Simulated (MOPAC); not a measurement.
GeBH$_{5}$S: grid calculation (part 1 of 2)

- system: GeBH$_{5}$S, SMILES B[S][GeH3]
- method: PM7, closed shell, dispersion built in (MOPAC 23.2.5)

The run did not end well. The geometry comes from this level: GFN2-xTB.

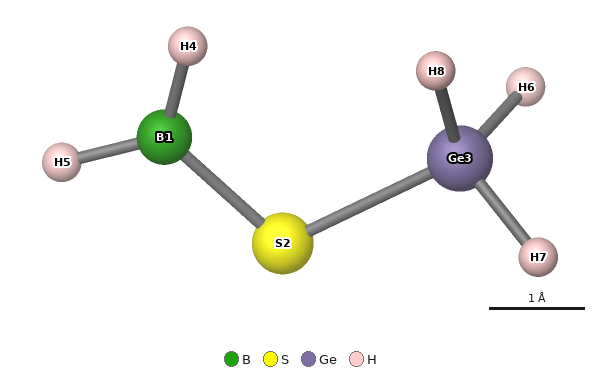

**Figure 1.** The structure as given in the input (ball-and-stick view, seen at a tilt; atoms are numbered from 1 in the order of the input). Sticks mark near contacts.

### Input (calc.mop)
```
POINT1=3 STEP1=0.1 STEP2=40 GNORM=1 POINT2=5 PM7 AUX(PRECISION=9) THREADS=1
BGeH5S

B     0.000000  0    0.000000  0    0.000000  0   0   0   0
S     1.752377  1    0.000000  0    0.000000  0   1   0   0
Ge    2.222738  1  104.623510  1    0.000000  0   2   1   0
H     1.169006  1  121.334590  1   -1.678070  1   1   2   3
H     1.166780  1  122.058960  1  179.200000 -1   1   4   2
H     1.502310  1  110.299570  1  -97.172010  1   3   2   1
H     1.399000 -1  108.446190  1  117.420350  1   3   6   2
H     1.500559  1  109.942980  1 -118.924760  1   3   7   6
```

Launched with:
```bash
mopac calc.mop
```

### Output
```
MOPAC v23.2.5
PM7 CALCULATION RESULTS

 *  PM7        - The PM7 Hamiltonian to be used
 *  STEP1      - FIRST STEP-SIZE IN GRID =   0.10
 *  STEP2      - SECOND STEP-SIZE IN GRID =  40.00
 *  POINT1     - NUMBER OF ROWS IN GRID =  3
 *  POINT2     - NUMBER OF COLUMNS IN GRID =  5
 *  THREADS=1  - MULTI-THREADING NOT USED
 *  GNORM      - EXIT WHEN GRADIENT NORM DROPS BELOW 1.000
 *  AUX        - OUTPUT AUXILIARY INFORMATION
POINT1=3 STEP1=0.1 STEP2=40 GNORM=1 POINT2=5 PM7 AUX(PRECISION=9) THREADS=1
 BGeH5S

  ATOM    CHEMICAL      BOND LENGTH      BOND ANGLE     TWIST ANGLE
 NUMBER    SYMBOL       (ANGSTROMS)      (DEGREES)       (DEGREES)
   (I)                     NA:I           NB:NA:I       NC:NB:NA:I       NA    NB    NC
     1       B          0.00000000       0.0000000       0.0000000        0     0     0
     2       S          1.75237700  *    0.0000000       0.0000000        1     0     0
     3      Ge          2.22273800  *  104.6235100  *    0.0000000        2     1     0
     4       H          1.16900600  *  121.3345900  *   -1.6780700  *     1     2     3
     5       H          1.16678000  *  122.0589600  *  179.2000000  +     1     4     2
     6       H          1.50231000  *  110.2995700  *  -97.1720100  *     3     2     1
     7       H          1.39900000  +  108.4461900  *  117.4203500  *     3     6     2
     8       H          1.50055900  *  109.9429800  * -118.9247600  *     3     7     6

          CARTESIAN COORDINATES

    NO.       ATOM           X           Y           Z

     1         B          0.0000      0.0000      0.0000
     2         S          1.7524      0.0000      0.0000
     3        Ge          2.3135      2.1507      0.0000
     4         H         -0.6079      0.9981      0.0292
     5         H         -0.5225     -1.0431     -0.0167
     6         H          2.6153      2.6106     -1.3980
     7         H          3.4747      2.2815      0.7694
     8         H          1.2231      3.0104      0.5689

           Empirical Formula: H5 B S Ge  =     8 atoms

      MOLECULAR POINT GROUP   :   C1

      RHF CALCULATION, NO. OF DOUBLY OCCUPIED LEVELS = 9

          DIAGONAL MATRIX USED AS START HESSIAN

 CYCLE:     1 TIME:   0.000 TIME LEFT:  2.00D  GRAD.:    36.455 HEAT:  24.10752
 CYCLE:     2 TIME:   0.008 TIME LEFT:  2.00D  GRAD.:    19.583 HEAT:  22.77583
 CYCLE:     3 TIME:   0.000 TIME LEFT:  2.00D  GRAD.:    10.896 HEAT:  21.85743
 CYCLE:     4 TIME:   0.008 TIME LEFT:  2.00D  GRAD.:    11.639 HEAT:  21.59258
 CYCLE:     5 TIME:   0.000 TIME LEFT:  2.00D  GRAD.:    10.580 HEAT:  21.18409
 CYCLE:     6 TIME:   0.008 TIME LEFT:  2.00D  GRAD.:     6.951 HEAT:  20.97975
 CYCLE:     7 TIME:   0.000 TIME LEFT:  2.00D  GRAD.:     4.581 HEAT:  20.88470
 CYCLE:     8 TIME:   0.000 TIME LEFT:  2.00D  GRAD.:     4.286 HEAT:  20.83290
 CYCLE:     9 TIME:   0.008 TIME LEFT:  2.00D  GRAD.:     3.593 HEAT:  20.79717
 CYCLE:    10 TIME:   0.000 TIME LEFT:  2.00D  GRAD.:     2.248 HEAT:  20.77890
 CYCLE:    11 TIME:   0.000 TIME LEFT:  2.00D  GRAD.:     1.106 HEAT:  20.77139
 CYCLE:    12 TIME:   0.008 TIME LEFT:  2.00D  GRAD.:     0.672 HEAT:  20.76946

     GRADIENT =  0.67239 IS LESS THAN CUTOFF =  1.00000

 :       179.20000         1.39900            20.769463         1   14
 RESTART FILE WRITTEN,      TIME LEFT:  2.00D  GRAD.:    24.577 HEAT:  206.4754
 RESTART FILE WRITTEN,      TIME LEFT:  2.00D  GRAD.:    22.966 HEAT:  200.9548
 RESTART FILE WRITTEN,      TIME LEFT:  2.00D  GRAD.:    21.182 HEAT:  200.7181
 RESTART FILE WRITTEN,      TIME LEFT:  2.00D  GRAD.:    20.772 HEAT:  199.4559

 ALL CONVERGERS ARE NOW FORCED ON
 SHIFT=10, PULAY ON, CAMP-KING ON
 AND ITERATION COUNTER RESET

     TRUST RADIUS NOW LESS THAN  0.00010 OPTIMIZATION TERMINATING
      THE GEOMETRY MAY NOT BE COMPLETELY OPTIMIZED
      (TO CONTINUE, ADD 'LET DDMIN=0.0' TO THE KEYWORD LINE)
 :       179.20000        41.39900           212.417965         2   13
 RESTART FILE WRITTEN,      TIME LEFT:  2.00D  GRAD.:    34.237 HEAT:  211.7730

     TRUST RADIUS NOW LESS THAN  0.00010 OPTIMIZATION TERMINATING
      THE GEOMETRY MAY NOT BE COMPLETELY OPTIMIZED
      (TO CONTINUE, ADD 'LET DDMIN=0.0' TO THE KEYWORD LINE)
 :       179.20000        81.39900           260.013348         3   12
 RESTART FILE WRITTEN,      TIME LEFT:  2.00D  GRAD.:    18.885 HEAT:  207.2070

     TRUST RADIUS NOW LESS THAN  0.00010 OPTIMIZATION TERMINATING
      THE GEOMETRY MAY NOT BE COMPLETELY OPTIMIZED
      (TO CONTINUE, ADD 'LET DDMIN=0.0' TO THE KEYWORD LINE)
 :       179.20000       121.39900           212.617558         4   11
 RESTART FILE WRITTEN,      TIME LEFT:  2.00D  GRAD.:    33.719 HEAT:  213.9666
 NUMERICAL PROBLEMS IN BRACKETING LAMBDA   9.2439257525039107       -1000000.0000000000        9.2439257524939116        7.8516770893115870E-010   1.0427869059216028E+024
  GOING FOR FIXED LEVEL SHIFTED NR STEP...

     TRUST RADIUS NOW LESS THAN  0.00010 OPTIMIZATION TERMINATING
      THE GEOMETRY MAY NOT BE COMPLETELY OPTIMIZED
      (TO CONTINUE, ADD 'LET DDMIN=0.0' TO THE KEYWORD LINE)
 :       179.20000       161.39900           213.322738         5   10
 RESTART FILE WRITTEN,      TIME LEFT:  2.00D  GRAD.:    36.189 HEAT:  211.4699
 NUMERICAL PROBLEMS IN BRACKETING LAMBDA   9.2439257525039107       -1000000.0000000000        9.2439257524939116        1.2860812727632409E-009   1.1964854727643130E+024
  GOING FOR FIXED LEVEL SHIFTED NR STEP...

     TRUST RADIUS NOW LESS THAN  0.00010 OPTIMIZATION TERMINATING
      THE GEOMETRY MAY NOT BE COMPLETELY OPTIMIZED
      (TO CONTINUE, ADD 'LET DDMIN=0.0' TO THE KEYWORD LINE)
 :       179.30000       161.39900           213.320284         6    9
 RESTART FILE WRITTEN,      TIME LEFT:  2.00D  GRAD.:    36.185 HEAT:  211.3807
 NUMERICAL PROBLEMS IN BRACKETING LAMBDA   9.2439257525039107       -1000000.0000000000        9.2439257524939116        1.3063368614473203E-009   1.1966571879793987E+024
  GOING FOR FIXED LEVEL SHIFTED NR STEP...

     TRUST RADIUS NOW LESS THAN  0.00010 OPTIMIZATION TERMINATING
      THE GEOMETRY MAY NOT BE COMPLETELY OPTIMIZED
      (TO CONTINUE, ADD 'LET DDMIN=0.0' TO THE KEYWORD LINE)
 :       179.30000       121.39900           211.162529         7    8
 RESTART FILE WRITTEN,      TIME LEFT:  2.00D  GRAD.:    31.060 HEAT:  211.8846
 NUMERICAL PROBLEMS IN BRACKETING LAMBDA   9.2439257525039107       -1000000.0000000000        9.2439257524939116        9.6352571265353233E-010   9.8573721837408928E+023
  GOING FOR FIXED LEVEL SHIFTED NR STEP...

     TRUST RADIUS NOW LESS THAN  0.00010 OPTIMIZATION TERMINATING
      THE GEOMETRY MAY NOT BE COMPLETELY OPTIMIZED
      (TO CONTINUE, ADD 'LET DDMIN=0.0' TO THE KEYWORD LINE)
 :       179.30000        81.39900           212.009842         8    7
 RESTART FILE WRITTEN,      TIME LEFT:  2.00D  GRAD.:    38.814 HEAT:  237.1294
 NUMERICAL PROBLEMS IN BRACKETING LAMBDA   9.2439257525039107       -1000000.0000000000        9.2439257524939116        1.5046201262262605E-009   1.0702724694062785E+024
  GOING FOR FIXED LEVEL SHIFTED NR STEP...

     TRUST RADIUS NOW LESS THAN  0.00010 OPTIMIZATION TERMINATING
      THE GEOMETRY MAY NOT BE COMPLETELY OPTIMIZED
      (TO CONTINUE, ADD 'LET DDMIN=0.0' TO THE KEYWORD LINE)
 :       179.30000        41.39900           210.960143         9    6
 RESTART FILE WRITTEN,      TIME LEFT:  2.00D  GRAD.:    13.029 HEAT:  21.19597
 NUMERICAL PROBLEMS IN BRACKETING LAMBDA   9.2439257525039107       -1000000.0000000000        9.2439257524939116        1.6950895679741719E-010   2.6932754565600352E+023
  GOING FOR FIXED LEVEL SHIFTED NR STEP...
 RESTART FILE WRITTEN,      TIME LEFT:  2.00D  GRAD.:    13.055 HEAT:  21.19534
 NUMERICAL PROBLEMS IN BRACKETING LAMBDA  -45514628.046864927       -45514628046.864929       -45514628.046910442        27533303684.046867        45358593.840118140
  GOING FOR FIXED STEP SIZE....
 RESTART FILE WRITTEN,      TIME LEFT:  2.00D  GRAD.:    13.050 HEAT:  21.19507
 RESTART FILE WRITTEN,      TIME LEFT:  2.00D  GRAD.:    13.017 HEAT:  21.19377
 RESTART FILE WRITTEN,      TIME LEFT:  2.00D  GRAD.:    12.951 HEAT:  21.19117
 RESTART FILE WRITTEN,      TIME LEFT:  2.00D  GRAD.:    12.819 HEAT:  21.18602
 RESTART FILE WRITTEN,      TIME LEFT:  2.00D  GRAD.:    12.425 HEAT:  21.17090
 RESTART FILE WRITTEN,      TIME LEFT:  2.00D  GRAD.:    11.608 HEAT:  21.14036
 RESTART FILE WRITTEN,      TIME LEFT:  2.00D  GRAD.:     9.964 HEAT:  21.08227
 RESTART FILE WRITTEN,      TIME LEFT:  2.00D  GRAD.:     8.386 HEAT:  21.02993
 RESTART FILE WRITTEN,      TIME LEFT:  2.00D  GRAD.:     6.939 HEAT:  20.98370
 RESTART FILE WRITTEN,      TIME LEFT:  2.00D  GRAD.:     5.708 HEAT:  20.94341
 RESTART FILE WRITTEN,      TIME LEFT:  2.00D  GRAD.:     4.750 HEAT:  20.90829
 RESTART FILE WRITTEN,      TIME LEFT:  2.00D  GRAD.:     4.035 HEAT:  20.87716
 RESTART FILE WRITTEN,      TIME LEFT:  2.00D  GRAD.:     3.438 HEAT:  20.84920
 RESTART FILE WRITTEN,      TIME LEFT:  2.00D  GRAD.:     2.856 HEAT:  20.82434
 RESTART FILE WRITTEN,      TIME LEFT:  2.00D  GRAD.:     2.251 HEAT:  20.80310
 RESTART FILE WRITTEN,      TIME LEFT:  2.00D  GRAD.:     1.316 HEAT:  20.78101
 RESTART FILE WRITTEN,      TIME LEFT:  2.00D  GRAD.:     0.262 HEAT:  20.76962

     GRADIENT =  0.26221 IS LESS THAN CUTOFF =  1.00000

 :       179.30000         1.39900            20.769639        10    5

     GRADIENT =  0.23341 IS LESS THAN CUTOFF =  1.00000

 :       179.40000         1.39900            20.769245        11    4
 RESTART FILE WRITTEN,      TIME LEFT:  2.00D  GRAD.:    42.113 HEAT:  212.0077
 RESTART FILE WRITTEN,      TIME LEFT:  2.00D  GRAD.:    43.290 HEAT:  212.5700
 RESTART FILE WRITTEN,      TIME LEFT:  2.00D  GRAD.:    36.066 HEAT:  211.4385
 RESTART FILE WRITTEN,      TIME LEFT:  2.00D  GRAD.:    48.574 HEAT:  205.1796
 RESTART FILE WRITTEN,      TIME LEFT:  2.00D  GRAD.:    35.996 HEAT:  211.4292
 RESTART FILE WRITTEN,      TIME LEFT:  2.00D  GRAD.:    48.521 HEAT:  205.1999
 RESTART FILE WRITTEN,      TIME LEFT:  2.00D  GRAD.:    35.952 HEAT:  211.4187
 RESTART FILE WRITTEN,      TIME LEFT:  2.00D  GRAD.:    48.453 HEAT:  205.1772
 RESTART FILE WRITTEN,      TIME LEFT:  2.00D  GRAD.:    35.845 HEAT:  211.3940
 RESTART FILE WRITTEN,      TIME LEFT:  2.00D  GRAD.:    48.295 HEAT:  205.1249
 RESTART FILE WRITTEN,      TIME LEFT:  2.00D  GRAD.:    49.642 HEAT:  205.4971
 RESTART FILE WRITTEN,      TIME LEFT:  2.00D  GRAD.:    35.289 HEAT:  211.2828
 RESTART FILE WRITTEN,      TIME LEFT:  2.00D  GRAD.:    47.526 HEAT:  205.0923
 RESTART FILE WRITTEN,      TIME LEFT:  2.00D  GRAD.:    42.827 HEAT:  212.4606
 RESTART FILE WRITTEN,      TIME LEFT:  2.00D  GRAD.:    37.740 HEAT:  213.4444
 RESTART FILE WRITTEN,      TIME LEFT:  2.00D  GRAD.:    37.598 HEAT:  213.5766
 RESTART FILE WRITTEN,      TIME LEFT:  2.00D  GRAD.:    31.148 HEAT:  210.3202
 RESTART FILE WRITTEN,      TIME LEFT:  2.00D  GRAD.:    34.752 HEAT:  214.1503
 RESTART FILE WRITTEN,      TIME LEFT:  2.00D  GRAD.:    24.195 HEAT:  210.0384
 RESTART FILE WRITTEN,      TIME LEFT:  2.00D  GRAD.:    21.457 HEAT:  207.9495
 RESTART FILE WRITTEN,      TIME LEFT:  2.00D  GRAD.:    21.876 HEAT:  205.6930

 ALL CONVERGERS ARE NOW FORCED ON
 SHIFT=10, PULAY ON, CAMP-KING ON
 AND ITERATION COUNTER RESET

 RESTART FILE WRITTEN,      TIME LEFT:  2.00D  GRAD.:    33.231 HEAT:  200.4743
 RESTART FILE WRITTEN,      TIME LEFT:  2.00D  GRAD.:    53.774 HEAT:  156.4715
 RESTART FILE WRITTEN,      TIME LEFT:  2.00D  GRAD.:    32.930 HEAT:  249.4353
 RESTART FILE WRITTEN,      TIME LEFT:  2.00D  GRAD.:    27.660 HEAT:  200.0735
 RESTART FILE WRITTEN,      TIME LEFT:  2.00D  GRAD.:    24.049 HEAT:  210.9228
 RESTART FILE WRITTEN,      TIME LEFT:  2.00D  GRAD.:    19.060 HEAT:  206.7218
 RESTART FILE WRITTEN,      TIME LEFT:  2.00D  GRAD.:    28.802 HEAT:  199.4417
 RESTART FILE WRITTEN,      TIME LEFT:  2.00D  GRAD.:    21.258 HEAT:  209.3916
 RESTART FILE WRITTEN,      TIME LEFT:  2.00D  GRAD.:    23.752 HEAT:  207.4406
 RESTART FILE WRITTEN,      TIME LEFT:  2.00D  GRAD.:    23.192 HEAT:  209.5883

 ALL CONVERGERS ARE NOW FORCED ON
 SHIFT=10, PULAY ON, CAMP-KING ON
 AND ITERATION COUNTER RESET

 RESTART FILE WRITTEN,      TIME LEFT:  2.00D  GRAD.:    33.180 HEAT:  200.4443
 RESTART FILE WRITTEN,      TIME LEFT:  2.00D  GRAD.:    53.788 HEAT:  156.4588
 RESTART FILE WRITTEN,      TIME LEFT:  2.00D  GRAD.:    51.705 HEAT:  166.0746
 RESTART FILE WRITTEN,      TIME LEFT:  2.00D  GRAD.:    28.203 HEAT:  199.7683
 RESTART FILE WRITTEN,      TIME LEFT:  2.00D  GRAD.:    19.951 HEAT:  208.7342
 RESTART FILE WRITTEN,      TIME LEFT:  2.00D  GRAD.:    21.929 HEAT:  209.6693
 RESTART FILE WRITTEN,      TIME LEFT:  2.00D  GRAD.:    19.784 HEAT:  206.9154
 RESTART FILE WRITTEN,      TIME LEFT:  2.00D  GRAD.:    27.916 HEAT:  204.4114
 RESTART FILE WRITTEN,      TIME LEFT:  2.00D  GRAD.:    34.364 HEAT:  200.9335
 RESTART FILE WRITTEN,      TIME LEFT:  2.00D  GRAD.:    27.282 HEAT:  201.4534
 RESTART FILE WRITTEN,      TIME LEFT:  2.00D  GRAD.:    21.215 HEAT:  209.3562
 RESTART FILE WRITTEN,      TIME LEFT:  2.00D  GRAD.:    19.025 HEAT:  206.7348
 RESTART FILE WRITTEN,      TIME LEFT:  2.00D  GRAD.:    21.863 HEAT:  205.6215
 RESTART FILE WRITTEN,      TIME LEFT:  2.00D  GRAD.:    23.402 HEAT:  211.1511
 RESTART FILE WRITTEN,      TIME LEFT:  2.00D  GRAD.:    20.383 HEAT:  209.1456
 RESTART FILE WRITTEN,      TIME LEFT:  2.00D  GRAD.:    20.364 HEAT:  201.0263
 RESTART FILE WRITTEN,      TIME LEFT:  2.00D  GRAD.:    23.814 HEAT:  209.9285
 RESTART FILE WRITTEN,      TIME LEFT:  2.00D  GRAD.:    18.318 HEAT:  205.5472
 RESTART FILE WRITTEN,      TIME LEFT:  2.00D  GRAD.:    33.007 HEAT:  211.8771

 HEAT OF FORMATION IS ESSENTIALLY STATIONARY
 :       179.40000        41.39900           200.213949        12    3
 RESTART FILE WRITTEN,      TIME LEFT:  2.00D  GRAD.:    21.334 HEAT:  209.6126
 RESTART FILE WRITTEN,      TIME LEFT:  2.00D  GRAD.:    23.772 HEAT:  207.9640
 RESTART FILE WRITTEN,      TIME LEFT:  2.00D  GRAD.:    20.896 HEAT:  209.4105
 RESTART FILE WRITTEN,      TIME LEFT:  2.00D  GRAD.:    20.466 HEAT:  209.4953
 RESTART FILE WRITTEN,      TIME LEFT:  2.00D  GRAD.:    25.307 HEAT:  263.5234
 RESTART FILE WRITTEN,      TIME LEFT:  2.00D  GRAD.:    20.513 HEAT:  201.5238
 RESTART FILE WRITTEN,      TIME LEFT:  2.00D  GRAD.:    24.315 HEAT:  265.9797
 RESTART FILE WRITTEN,      TIME LEFT:  2.00D  GRAD.:    20.469 HEAT:  201.4843
 RESTART FILE WRITTEN,      TIME LEFT:  2.00D  GRAD.:    24.429 HEAT:  230.8605
 RESTART FILE WRITTEN,      TIME LEFT:  2.00D  GRAD.:    20.559 HEAT:  201.5597
 RESTART FILE WRITTEN,      TIME LEFT:  2.00D  GRAD.:    22.223 HEAT:  209.7590
 RESTART FILE WRITTEN,      TIME LEFT:  2.00D  GRAD.:    24.026 HEAT:  244.8778
 RESTART FILE WRITTEN,      TIME LEFT:  2.00D  GRAD.:    20.607 HEAT:  201.5937
 RESTART FILE WRITTEN,      TIME LEFT:  2.00D  GRAD.:    21.968 HEAT:  209.4719
 NUMERICAL PROBLEMS IN BRACKETING LAMBDA  -29478788.897740703       -29478788897.740704       -29478788.897770181        27517269892.897743        25718575.045651797
  GOING FOR FIXED STEP SIZE....
 RESTART FILE WRITTEN,      TIME LEFT:  2.00D  GRAD.:    33.130 HEAT:  200.9700
 RESTART FILE WRITTEN,      TIME LEFT:  2.00D  GRAD.:    20.444 HEAT:  209.0121
 RESTART FILE WRITTEN,      TIME LEFT:  2.00D  GRAD.:    21.030 HEAT:  209.2424
 RESTART FILE WRITTEN,      TIME LEFT:  2.00D  GRAD.:    26.687 HEAT:  207.9562
 RESTART FILE WRITTEN,      TIME LEFT:  2.00D  GRAD.:    27.748 HEAT:  202.4667
 RESTART FILE WRITTEN,      TIME LEFT:  2.00D  GRAD.:    29.221 HEAT:  203.7339
 RESTART FILE WRITTEN,      TIME LEFT:  2.00D  GRAD.:    20.494 HEAT:  209.0893
 RESTART FILE WRITTEN,      TIME LEFT:  2.00D  GRAD.:    22.092 HEAT:  209.4110
 RESTART FILE WRITTEN,      TIME LEFT:  2.00D  GRAD.:    21.138 HEAT:  209.5787
 RESTART FILE WRITTEN,      TIME LEFT:  2.00D  GRAD.:    21.778 HEAT:  210.0774
 RESTART FILE WRITTEN,      TIME LEFT:  2.00D  GRAD.:    21.902 HEAT:  209.4449
 RESTART FILE WRITTEN,      TIME LEFT:  2.00D  GRAD.:    51.800 HEAT:  166.6551
 RESTART FILE WRITTEN,      TIME LEFT:  2.00D  GRAD.:    28.305 HEAT:  199.9786
 RESTART FILE WRITTEN,      TIME LEFT:  2.00D  GRAD.:    20.808 HEAT:  209.3167
 NUMERICAL PROBLEMS IN BRACKETING LAMBDA  -19138326.631104976       -19138326631.104977       -19138326.631124113        13763033878.631105        16073025.059649095
  GOING FOR FIXED STEP SIZE....
 RESTART FILE WRITTEN,      TIME LEFT:  2.00D  GRAD.:    22.851 HEAT:  207.4302
 RESTART FILE WRITTEN,      TIME LEFT:  2.00D  GRAD.:    20.330 HEAT:  209.4246
 RESTART FILE WRITTEN,      TIME LEFT:  2.00D  GRAD.:    23.200 HEAT:  207.9711
 RESTART FILE WRITTEN,      TIME LEFT:  2.00D  GRAD.:    19.508 HEAT:  207.0365
 RESTART FILE WRITTEN,      TIME LEFT:  2.00D  GRAD.:    22.881 HEAT:  207.4786
 RESTART FILE WRITTEN,      TIME LEFT:  2.00D  GRAD.:    23.516 HEAT:  207.6988
 RESTART FILE WRITTEN,      TIME LEFT:  2.00D  GRAD.:    23.814 HEAT:  245.6019
 RESTART FILE WRITTEN,      TIME LEFT:  2.00D  GRAD.:    21.151 HEAT:  201.5625
 RESTART FILE WRITTEN,      TIME LEFT:  2.00D  GRAD.:    16.894 HEAT:  205.8567
 RESTART FILE WRITTEN,      TIME LEFT:  2.00D  GRAD.:    51.023 HEAT:  166.5897
 RESTART FILE WRITTEN,      TIME LEFT:  2.00D  GRAD.:    29.106 HEAT:  199.8656
 RESTART FILE WRITTEN,      TIME LEFT:  2.00D  GRAD.:    20.268 HEAT:  209.3454
 RESTART FILE WRITTEN,      TIME LEFT:  2.00D  GRAD.:    22.282 HEAT:  209.6416
 RESTART FILE WRITTEN,      TIME LEFT:  2.00D  GRAD.:    23.481 HEAT:  245.5560
 RESTART FILE WRITTEN,      TIME LEFT:  2.00D  GRAD.:    21.103 HEAT:  201.5417
 RESTART FILE WRITTEN,      TIME LEFT:  2.00D  GRAD.:    23.512 HEAT:  231.2883
 RESTART FILE WRITTEN,      TIME LEFT:  2.00D  GRAD.:    21.012 HEAT:  201.4750
 RESTART FILE WRITTEN,      TIME LEFT:  2.00D  GRAD.:    65.055 HEAT:  318.3896
 RESTART FILE WRITTEN,      TIME LEFT:  2.00D  GRAD.:    39.224 HEAT:  201.0192
 RESTART FILE WRITTEN,      TIME LEFT:  2.00D  GRAD.:    28.040 HEAT:  201.7334
 RESTART FILE WRITTEN,      TIME LEFT:  2.00D  GRAD.:    22.128 HEAT:  224.2158
 RESTART FILE WRITTEN,      TIME LEFT:  2.00D  GRAD.:    31.740 HEAT:  201.3402
 RESTART FILE WRITTEN,      TIME LEFT:  2.00D  GRAD.:    21.576 HEAT:  208.6195
 RESTART FILE WRITTEN,      TIME LEFT:  2.00D  GRAD.:    21.557 HEAT:  209.3100
 RESTART FILE WRITTEN,      TIME LEFT:  2.00D  GRAD.:    20.798 HEAT:  209.4657
 RESTART FILE WRITTEN,      TIME LEFT:  2.00D  GRAD.:    20.894 HEAT:  209.4339
 RESTART FILE WRITTEN,      TIME LEFT:  2.00D  GRAD.:    23.509 HEAT:  245.8278
```

Run time: the MOPAC run behind this (8 atoms in its input) lasted 5.1 s of wall time on one thread of Arm Neoverse N1. The host was shared, so the time is rough.
